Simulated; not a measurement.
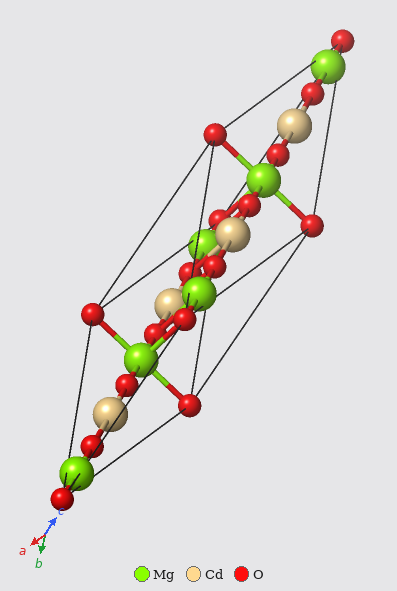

A ball-and-stick picture of a crystal structure, seen slightly off an axis. Lines trace the edges of the simulation cell.

Input deck:
```yaml
crystal:
  lattice:
    - [-1.5943625522, 1.5943625522, 11.2675005654]
    - [1.5943625522, -1.5943625522, 11.2675005654]
    - [1.5943625522, 1.5943625522, -11.2675005654]
  atoms:
    - { symbol: Mg, position: [0.907943965, 0.907943965, 0.0] }
    - { symbol: Mg, position: [0.5, 0.5, 0.0] }
    - { symbol: Mg, position: [0.092056035, 0.092056035, 0.0] }
    - { symbol: Cd, position: [0.6951369694, 0.6951369694, 0.0] }
    - { symbol: Cd, position: [0.3048630306, 0.3048630306, 0.0] }
    - { symbol: O, position: [0.0, 0.0, 0.0] }
    - { symbol: O, position: [0.5907308346, 0.5907308346, 0.0] }
    - { symbol: O, position: [0.189646167, 0.189646167, 0.0] }
    - { symbol: O, position: [0.810353833, 0.810353833, 0.0] }
    - { symbol: O, position: [0.4092691654, 0.4092691654, 0.0] }
basis:
  ecutwfc: 420
kpoints:
  mp_grid: { grid: [12, 12, 12] }
  band_path:
    path:
      - [[0.0, 0.0, 0.0], [0.0, 0.0, 0.5], [0.25, 0.25, 0.25], [0.0, 0.5, 0.0], [0.0, 0.0, 0.0], [0.5, 0.5, -0.5], [0.25500563, 0.74499437, -0.25500563]]
      - [[-0.25500563, 0.25500563, 0.25500563], [0.0, 0.0, 0.0]]
      - [[0.0, 0.0, 0.5], [-0.01001127, 0.01001127, 0.5]]
      - [[0.5, 0.5, -0.01001127], [0.5, 0.5, -0.5]]
    npoints: 14
hamiltonian:
  xc: pbe
scf:
  occupations: { method: gaussian, width: 0.02 }
  n_extra_bands: 25
output:
  forces: true
  stress: true
  eigenvalues: true
  populations: true
  dos: { projected: true, de: 0.02, nscf_kmesh: { grid: [18, 18, 18] } }
  bader: true
  write_density: true
  write_potential: true
  elf: true
  volumetric_format: npy
```
Run as:
```sh
dft run input.yaml --threads 4 --pin off --max-ram 8192MiB --backend cpu --events-out ev --progress --plain --runs-dir out
```

Theory: DFT PBE, scalar-relativistic, plane waves, PAW. Numerical settings: a 420 eV plane-wave basis, Brillouin-zone sampling on a 12×12×12 mesh, Gaussian smearing of 0.02 eV, no spin polarisation.

> What does a Bader analysis give?

Mg +1.72 e; Cd +1.17 e; O -1.71 to -1.26 e.

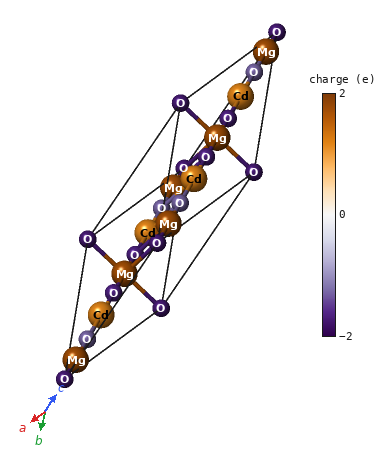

The atoms coloured by those charges.

The structure was taken from a structure type filled with these elements by a generator (whether the compound takes this form wasn't checked). Earlier steps of the study, as a rule a relaxation of our own, may have changed the cell and positions, so they can lie some per cent off the listed ones. A calculation with the program used it as input.

Timing: the PBE single point behind this (10 atoms in its input) needed 73 s of wall time on 4 threads of Intel Xeon at 2.6 GHz (Ice Lake), with a peak memory of 2.4 GiB. The host was shared with other jobs. The program was a development build.
